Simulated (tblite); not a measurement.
# C5H11FOSi: geometry relaxation (part 1 of 2)

- system: C5H11FOSi
- method: GFN2-xTB geometry optimisation, gas phase (tblite 0.8.0)

It belongs to a series of runs on one base structure; here: Si replaced by C.

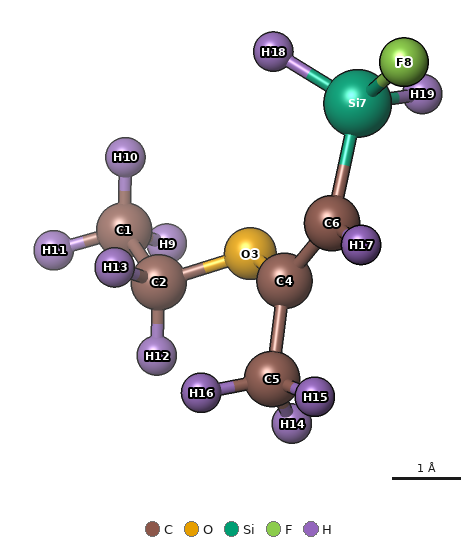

The input geometry (ball-and-stick view, seen at a tilt; atoms are numbered from 1 in the order of the input). Bond lengths as drawn: C–C 1.34 to 1.51 Å, C–H 1.09 to 1.12 Å, C–O 1.37 to 1.44 Å, C–Si 1.84 Å, F–Si 1.61 Å and H–Si 1.48 Å.

Key numbers:

```json
{"quantity": "outcome", "value": "converged"}
{"quantity": "total energy", "value": "−731.6513 eV"}
{"quantity": "hardware", "value": "1 CPU thread, shared host"}
{"quantity": "wall time", "value": "0.86 s"}
{"quantity": "peak memory", "value": "0.18 GiB"}
```

Input:
```
{"job": {"kind": "relax", "xc": "GFN2-xTB", "basis": "xTB"}, "charge": 0, "multiplicity": 1}
C     -2.194100     1.672300    -0.303200
C     -1.626100     0.323300     0.040700
O     -0.313400     0.223100    -0.538200
C      0.437600    -0.827100    -0.092400
C     -0.207500    -2.194100    -0.027400
C      1.731000    -0.659700     0.206900
Si     2.702800     0.895500     0.137800
F      4.140300     0.584200     0.801700
H     -2.262200     1.793100    -1.387600
H     -1.563200     2.477700     0.074800
H     -3.204500     1.793000     0.124800
H     -2.274400    -0.472000    -0.345300
H     -1.557700     0.225800     1.150900
H     -0.725600    -2.399000    -0.976900
H      0.528300    -2.980300     0.111600
H     -0.926200    -2.252300     0.801800
H      2.340600    -1.496400     0.534600
H      2.049600     1.963400     0.931300
H      2.914700     1.338600    -1.253400
```

The first line tells a small driver script what to run in tblite; the rest is the geometry in Å.

Launched with:
```bash
OMP_NUM_THREADS=1 python <driver script> task.json out
```

Log:
```
step      E/eV     max force
  0    -731.45644    1.362
  1    -731.51124    0.576
  2    -731.53368    0.402
  3    -731.54882    0.364
  4    -731.56369    0.332
  5    -731.57539    0.229
  6    -731.58182    0.186
  7    -731.58564    0.121
  8    -731.58795    0.114
  9    -731.59023    0.140
 10    -731.59263    0.169
 11    -731.59509    0.156
 12    -731.59734    0.116
 13    -731.59952    0.099
 14    -731.60207    0.106
 15    -731.60529    0.164
 16    -731.60863    0.169
 17    -731.61133    0.112
 18    -731.61345    0.092
 19    -731.61543    0.109
 20    -731.61774    0.115
 21    -731.62029    0.122
 22    -731.62243    0.092
 23    -731.62398    0.100
 24    -731.62517    0.083
 25    -731.62614    0.065
 26    -731.62687    0.057
 27    -731.62742    0.056
 28    -731.62795    0.056
 29    -731.62857    0.053
 30    -731.62914    0.058
 31    -731.62955    0.047
 32    -731.62984    0.039
 33    -731.63012    0.040
 34    -731.63041    0.051
 35    -731.63071    0.053
 36    -731.63100    0.052
 37    -731.63130    0.048
 38    -731.63162    0.046
 39    -731.63198    0.042
 40    -731.63239    0.056
 41    -731.63289    0.060
 42    -731.63347    0.054
 43    -731.63407    0.059
 44    -731.63465    0.052
 45    -731.63520    0.045
 46    -731.63567    0.040
 47    -731.63604    0.044
 48    -731.63635    0.039
 49    -731.63669    0.045
 50    -731.63709    0.046
 51    -731.63760    0.058
 52    -731.63813    0.063
 53    -731.63855    0.047
 54    -731.63885    0.033
 55    -731.63908    0.042
 56    -731.63932    0.041
 57    -731.63959    0.035
 58    -731.63986    0.034
 59    -731.64007    0.034
 60    -731.64030    0.044
 61    -731.64060    0.040
 62    -731.64087    0.036
 63    -731.64108    0.034
 64    -731.64129    0.039
 65    -731.64158    0.045
 66    -731.64194    0.048
 67    -731.64228    0.039
 68    -731.64252    0.042
 69    -731.64274    0.039
 70    -731.64303    0.066
 71    -731.64371    0.084
 72    -731.64431    0.063
 73    -731.64480    0.046
 74    -731.64511    0.040
 75    -731.64538    0.044
 76    -731.64566    0.036
 77    -731.64592    0.046
 78    -731.64618    0.035
 79    -731.64646    0.044
 80    -731.64669    0.045
 81    -731.64702    0.038
 82    -731.64737    0.044
 83    -731.64770    0.043
 84    -731.64794    0.045
 85    -731.64814    0.037
 86    -731.64831    0.029
 87    -731.64852    0.026
 88    -731.64866    0.032
 89    -731.64877    0.022
 90    -731.64882    0.017
 91    -731.64887    0.018
 92    -731.64893    0.021
 93    -731.64904    0.030
 94    -731.64922    0.034
 95    -731.64947    0.033
 96    -731.64970    0.030
 97    -731.64983    0.033
 98    -731.64993    0.031
 99    -731.65002    0.021
100    -731.65014    0.013
101    -731.65017    0.012
102    -731.65022    0.012
103    -731.65025    0.014
104    -731.65029    0.015
105    -731.65033    0.014
106    -731.65038    0.018
107    -731.65047    0.020
108    -731.65060    0.024
109    -731.65072    0.027
110    -731.65083    0.024
111    -731.65092    0.019
112    -731.65100    0.020
113    -731.65107    0.021
114    -731.65111    0.020
115    -731.65114    0.014
116    -731.65117    0.016
117    -731.65120    0.016
118    -731.65123    0.016
119    -731.65126    0.011
120    -731.65128    0.009
```

Trajectory as extended XYZ (Å, eV, eV/Å), 12 of the 121 frames kept, from step=0 to step=120:
```
19
Properties=species:S:1:pos:R:3:forces:R:3 step=0 energy=-731.45644
C    -2.1941    1.6723   -0.3032   -0.5480   0.6740  -0.2160
C    -1.6261    0.3233    0.0407    0.4450  -0.2030   0.3570
O    -0.3134    0.2231   -0.5382   -0.3050  -0.0610   0.4800
C     0.4376   -0.8271   -0.0924    0.5110  -0.5800   0.0870
C    -0.2075   -2.1941   -0.0274   -0.3800   0.0800  -0.1240
C     1.7310   -0.6597    0.2069   -0.0930  -0.4760   0.1590
Si    2.7028    0.8955    0.1378   -0.4100   1.2490  -0.3560
F     4.1403    0.5842    0.8017   -0.0720   0.0410  -0.0450
H    -2.2622    1.7931   -1.3876    0.0000  -0.0670   0.1660
H    -1.5632    2.4777    0.0748   -0.0120  -0.1620   0.0190
H    -3.2045    1.7930    0.1248    0.4670  -0.1340  -0.1730
H    -2.2744   -0.4720   -0.3453    0.0170  -0.0280  -0.0050
H    -1.5577    0.2258    1.1509    0.0400  -0.0450  -0.5170
H    -0.7256   -2.3990   -0.9769    0.0110   0.1150   0.3480
H     0.5283   -2.9803    0.1116    0.1120   0.1530   0.0650
H    -0.9262   -2.2523    0.8018    0.1120  -0.0030  -0.2830
H     2.3406   -1.4964    0.5346   -0.4390  -0.2390  -0.1860
H     2.0496    1.9634    0.9313    0.3670  -0.2400  -0.1150
H     2.9147    1.3386   -1.2534    0.1740  -0.0730   0.3370
19
Properties=species:S:1:pos:R:3:forces:R:3 step=11 energy=-731.59509
C    -2.1833    1.6803   -0.3160    0.0210   0.0020  -0.0060
C    -1.6083    0.3235    0.0506   -0.0060  -0.0270  -0.0240
O    -0.2896    0.2305   -0.4638    0.0850  -0.0560   0.1180
C     0.4448   -0.8581   -0.0673    0.0700  -0.0190   0.0210
C    -0.2272   -2.2001   -0.0198    0.0130  -0.0040  -0.0030
C     1.7382   -0.6949    0.2130    0.0820   0.0580  -0.0230
Si    2.6302    0.9434    0.1123    0.0470  -0.0860   0.0220
F     4.0808    0.6390    0.7674    0.0060   0.0160   0.0140
H    -2.2490    1.7891   -1.3936    0.0130  -0.0280  -0.0500
H    -1.5475    2.4703    0.0692    0.0310   0.0370   0.0360
H    -3.1756    1.7734    0.1135   -0.0480   0.0430   0.0050
H    -2.2413   -0.4715   -0.3649   -0.0090  -0.0150  -0.0050
H    -1.5793    0.2156    1.1448   -0.0290  -0.0090  -0.0220
H    -0.7455   -2.3889   -0.9578   -0.0910   0.0070  -0.0190
H     0.5215   -2.9735    0.1187    0.0050  -0.0190   0.0290
H    -0.9431   -2.2636    0.7978   -0.0500   0.0010   0.0070
H     2.3107   -1.5756    0.4753   -0.0270   0.0690  -0.0760
H     2.0923    2.0019    0.9544   -0.0590   0.0050  -0.0030
H     2.9614    1.3683   -1.2414   -0.0530   0.0260  -0.0200
19
Properties=species:S:1:pos:R:3:forces:R:3 step=22 energy=-731.62243
C    -2.1530    1.6760   -0.3310   -0.0070   0.0270   0.0190
C    -1.6125    0.3140    0.0738    0.0650  -0.0330  -0.0330
O    -0.2496    0.2484   -0.3122    0.0540   0.0450   0.0290
C     0.4753   -0.8757   -0.0208   -0.0390  -0.0230   0.0360
C    -0.2428   -2.1942    0.0074   -0.0310  -0.0430  -0.0070
C     1.7892   -0.7290    0.1748   -0.0570  -0.0110  -0.0560
Si    2.6191    0.9422    0.1113   -0.0280  -0.0030  -0.0070
F     4.0789    0.7056    0.7712    0.0200   0.0070  -0.0180
H    -2.1880    1.7699   -1.4131    0.0470  -0.0270   0.0100
H    -1.5113    2.4575    0.0629    0.0330   0.0290   0.0180
H    -3.1552    1.8056    0.0664   -0.0300  -0.0080   0.0020
H    -2.1941   -0.4729   -0.4196   -0.0340  -0.0510  -0.0120
H    -1.6922    0.1800    1.1631   -0.0130   0.0230  -0.0350
H    -0.7864   -2.3515   -0.9239    0.0140   0.0360  -0.0600
H     0.4656   -3.0061    0.1299    0.0650   0.0030   0.0280
H    -0.9684   -2.2433    0.8190    0.0390   0.0370   0.0670
H     2.3896   -1.6161    0.3257   -0.0700   0.0590  -0.0040
H     2.0264    1.9790    0.9464   -0.0330  -0.0520   0.0230
H     2.8994    1.4197   -1.2388    0.0060  -0.0180  -0.0010
19
Properties=species:S:1:pos:R:3:forces:R:3 step=33 energy=-731.63012
C    -2.1366    1.6775   -0.3351   -0.0010   0.0000   0.0090
C    -1.6128    0.3102    0.0779   -0.0250   0.0260  -0.0130
O    -0.2382    0.2640   -0.2535   -0.0140   0.0020  -0.0030
C     0.4763   -0.8739   -0.0064   -0.0170  -0.0100   0.0060
C    -0.2447   -2.1885    0.0236   -0.0060  -0.0190   0.0040
C     1.7952   -0.7372    0.1443   -0.0060  -0.0150   0.0090
Si    2.6060    0.9401    0.1037    0.0050   0.0000  -0.0020
F     4.0768    0.7328    0.7495    0.0050   0.0030  -0.0070
H    -2.1348    1.7663   -1.4186    0.0070   0.0220   0.0310
H    -1.4959    2.4523    0.0775   -0.0140  -0.0090   0.0000
H    -3.1484    1.8135    0.0371   -0.0010   0.0000  -0.0350
H    -2.1703   -0.4773   -0.4461   -0.0020   0.0160   0.0120
H    -1.7414    0.1694    1.1618    0.0160  -0.0070  -0.0290
H    -0.7921   -2.3368   -0.9078   -0.0010  -0.0160   0.0010
H     0.4694   -2.9974    0.1413    0.0120   0.0020  -0.0020
H    -0.9574   -2.2331    0.8470    0.0090   0.0080   0.0150
H     2.3882   -1.6282    0.2706    0.0330  -0.0230   0.0020
H     1.9723    1.9258    0.9687    0.0100  -0.0020   0.0010
H     2.8786    1.4297   -1.2429   -0.0100   0.0240   0.0030
19
Properties=species:S:1:pos:R:3:forces:R:3 step=44 energy=-731.63465
C    -2.1269    1.6923   -0.3382   -0.0050   0.0040   0.0140
C    -1.6170    0.3149    0.0639   -0.0160   0.0220  -0.0140
O    -0.2396    0.2567   -0.2586   -0.0210  -0.0270  -0.0030
C     0.4731   -0.8830   -0.0097    0.0160   0.0090   0.0000
C    -0.2380   -2.2018    0.0448   -0.0070   0.0100   0.0100
C     1.7945   -0.7491    0.1285    0.0180   0.0130   0.0050
Si    2.5969    0.9324    0.0977    0.0070   0.0160   0.0050
F     4.0862    0.7409    0.7052   -0.0080  -0.0230  -0.0040
H    -2.0655    1.8178   -1.4165    0.0320  -0.0100   0.0380
H    -1.5252    2.4629    0.1360    0.0250  -0.0220  -0.0110
H    -3.1606    1.8129   -0.0259   -0.0120  -0.0350  -0.0070
H    -2.1814   -0.4607   -0.4726    0.0350   0.0180   0.0240
H    -1.7528    0.1643    1.1460   -0.0010  -0.0070  -0.0520
H    -0.8040   -2.3694   -0.8714   -0.0100  -0.0050  -0.0010
H     0.4900   -2.9995    0.1586   -0.0190  -0.0030  -0.0110
H    -0.9286   -2.2419    0.8864   -0.0260   0.0030   0.0120
H     2.3891   -1.6404    0.2530    0.0080   0.0050  -0.0020
H     1.9639    1.8842    0.9978   -0.0030   0.0320   0.0370
H     2.8361    1.4756   -1.2326   -0.0120   0.0010  -0.0390
19
Properties=species:S:1:pos:R:3:forces:R:3 step=55 energy=-731.63908
C    -2.1050    1.6985   -0.3389   -0.0080  -0.0120   0.0120
C    -1.6164    0.3107    0.0452    0.0270  -0.0170  -0.0060
O    -0.2369    0.2481   -0.2591    0.0160  -0.0140  -0.0020
C     0.4743   -0.8922   -0.0089    0.0070  -0.0050   0.0010
C    -0.2426   -2.2074    0.0723    0.0030   0.0190  -0.0030
C     1.7961   -0.7484    0.1147    0.0050  -0.0130  -0.0040
Si    2.5748    0.9445    0.0922    0.0010  -0.0200   0.0010
F     4.0815    0.7303    0.6463    0.0220   0.0120  -0.0150
H    -1.9597    1.8648   -1.4026    0.0110  -0.0130  -0.0010
H    -1.5450    2.4523    0.2067    0.0000   0.0030   0.0090
H    -3.1607    1.7915   -0.1038   -0.0310   0.0280   0.0070
H    -2.1763   -0.4501   -0.5145    0.0050  -0.0070  -0.0020
H    -1.7698    0.1392    1.1206   -0.0190  -0.0060  -0.0160
H    -0.8324   -2.3838   -0.8276    0.0040   0.0130   0.0040
H     0.4821   -3.0095    0.1772   -0.0150   0.0120   0.0010
H    -0.9150   -2.2323    0.9306    0.0020   0.0020  -0.0120
H     2.4073   -1.6297    0.2279   -0.0220  -0.0100   0.0220
H     1.9745    1.8640    1.0491    0.0020   0.0220   0.0010
H     2.7594    1.5188   -1.2349   -0.0100   0.0080   0.0010
```

Hardware: one thread of Arm Neoverse V1. The machine was shared with other jobs.
